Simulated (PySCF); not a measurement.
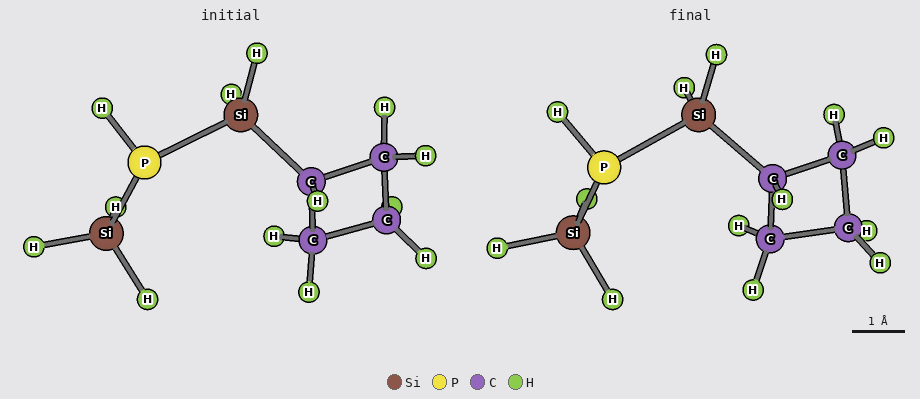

The structure of C₄H₁₃PSi₂ before (left) and after (right) a relaxation, at one scale.

The picture is a ball-and-stick view, seen at a tilt.

The start comes from GFN2-xTB. Its atoms were then displaced at random by about 0.01 Å.

These are results of PySCF, PBE0-D3(BJ)/def2-SVP geometry optimisation, gas phase, not measurements. 

Q: Describe what moved and what it gained.

A: An H atom moves most after the best rigid fit: 0.56 Å. By element the largest moves are H 0.56 Å, C 0.20 Å, P 0.19 Å, Si 0.15 Å. Among the contacts that change: H–P 1.370 → 1.430 Å, H–Si 1.438 → 1.494 Å, H–Si 1.455 → 1.500 Å, P–Si 2.219 → 2.261 Å. Among the angles between lasting bonds that change: Si–P–Si 103.9° → 98.3°, Si–C–C 114.7° → 118.7°, C–C–H 114.4° → 118.1°. After 13 geometry steps the energy has fallen by 5.26 kcal/mol. The run took 9.7 min on 1 thread of Intel(R) Xeon(R) Processor @ 2.50GHz (shared host).
